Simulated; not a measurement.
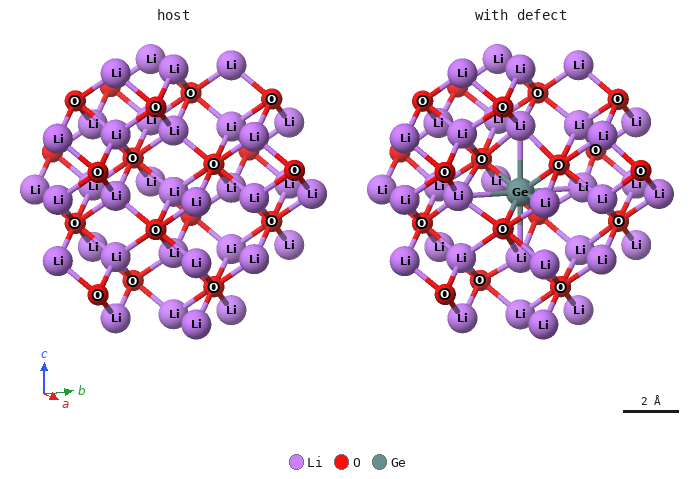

Left: perfect Li2O. Right: the same region with one point defect, after relaxing the atoms in a supercell of 96 sites. A ball-and-stick model of the atoms within 5.4 Å of one point, in a slice 5.0 Å thick across the line of sight, seen slightly off an axis.

The calculation used an electronic-structure code, DFT, PBEsol, PAW, plane waves. Settings: plane-wave cutoff 420 eV; k-point mesh 1 × 1 × 1; mesh shifted by (0.25, 0.25, 0.25); collinear spin. Fermi-Dirac smearing of 0.01 eV. A uniform background neutralises the charged cell. The axes drawn are those of the host's conventional cell.

**Which defect is it?**

A lithium atom is replaced by germanium.

The charge state of the cell is +2.

**What does the relaxation do around it?**

In the host the Li atom has 4 O at 1.98 Å, 6 Li at 2.29 Å; the Ge atom ends with 4 O at 1.92 to 1.95 Å. Of the host's atoms, a lithium atom moves furthest from its site, by 0.18 Å. The cell's net moment is 1.00 μB.

Limits of the set-up: the cell is charged, on a uniform background, and energies carry no finite-size correction.

Cost: the PBEsol relaxation behind this (96 atoms in its input) took 5.8 s on one NVIDIA GB200 GPU, with 8 threads of Arm Neoverse V2. The machine was shared with other jobs. The program was a development build.
